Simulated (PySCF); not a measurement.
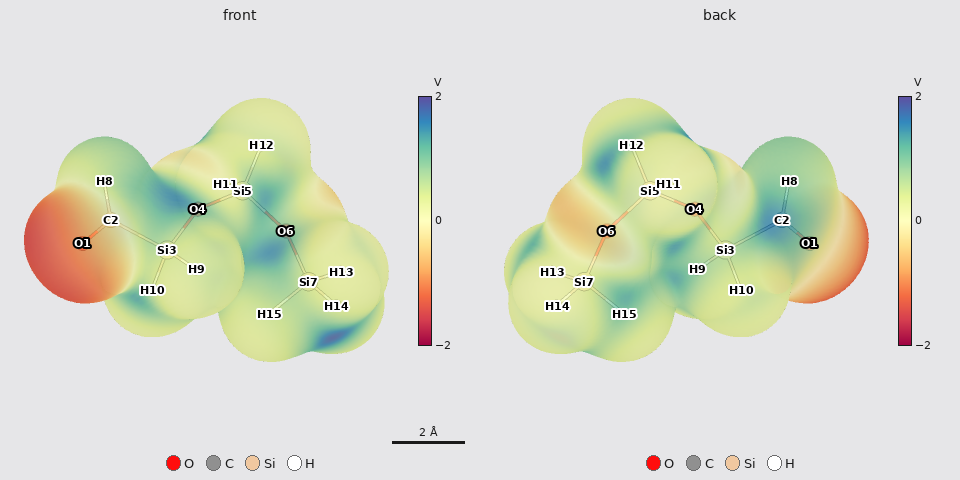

CH8O3Si3 (SMILES O=C[SiH2]O[SiH2]O[SiH3]). The molecular electrostatic potential painted on the density surface at 0.002 e/bohr³, seen from the front and from behind; the colour scale runs from red (negative) to blue (positive).

Geometry: PBE0-D3(BJ)/def2-SVP.

Computed with PBE0/pcSseg-1, SCF density, gas phase, non-relativistic (PySCF 2.14.0).

The calculation's input:

```
{"job": {"kind": "nmr", "xc": "PBE0", "basis": "pcSseg-1"}, "charge": 0, "multiplicity": 1}
O     -4.282064     0.090033     0.267596
C     -3.272072     0.719054     0.067261
Si    -1.606977    -0.209819    -0.174541
O     -0.421700     0.915812    -0.429048
Si     1.126166     1.390689    -0.757257
O      2.168402     0.133368    -0.542485
Si     2.435206    -1.422005    -0.033974
H     -3.299852     1.845004     0.021319
H     -1.334759    -1.004286     1.057920
H     -1.747989    -1.123460    -1.344774
H      1.201484     1.834216    -2.173503
H      1.479626     2.486938     0.181158
H      2.850624    -1.428224     1.398913
H      3.508853    -2.024546    -0.871638
H      1.179128    -2.220979    -0.179781
```

Command:

```sh
OMP_NUM_THREADS=1 python probes_run.py task.json out
```

Describe the electrostatic potential map.

The most negative region (about −1.5 V, or −35 kcal/mol for a unit charge) lies over O1, the most positive (about +1.6 V, or +37 kcal/mol for a unit charge) over Si3, Si5 and Si7. O1 is a likely acceptor of a hydrogen bond.

What dipole moment does the calculation give?

Its dipole moment is 2.13 D.

Time and hardware: the PBE0/pcSseg-1 NMR shielding run behind this (15 atoms in its input) took 91 s of wall time on one thread of Intel Xeon at 2.5 GHz, with a peak memory of 0.85 GiB. The host was shared with other jobs, which can slow a run.
